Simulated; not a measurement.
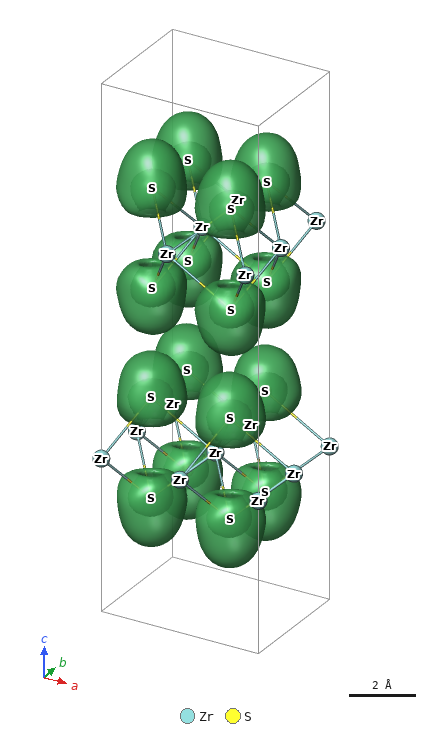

The picture shows: ZrS2 (slab). Isosurface of the electron localisation function at 0.8 (green), seen slightly off an axis. Core shells and regions of very low density are left out. Sticks mark near contacts.

A point of a scan over the structure, not its minimum; PAW files of the earlier set (soft_1).

The calculation used DFT PBE+D3(BJ), scalar-relativistic, plane waves, PAW.

Core electrons are frozen (PAW), and the valence fields are smoothed inside the atomic spheres.

**Describe the localisation domains.**

At this value the surface marks out four regions wrapped around S (the valence shell of each), counted in one cell of 6 atoms. Counts are for one cell; the picture repeats the cell along the surface. Profiles from the grid: Zr–S (2.58 Å): the ELF peaks at about 0.85 in the valence shell of S, 0.8 Å from its nucleus, and is about 0.45 at the midpoint.

Timing: the PBE+D3(BJ) single point behind this (6 atoms in its input) needed 45 s (wall time) on one thread of Arm Neoverse V1, with a peak memory of 0.52 GiB. The host was shared with other jobs. The program was a development build.
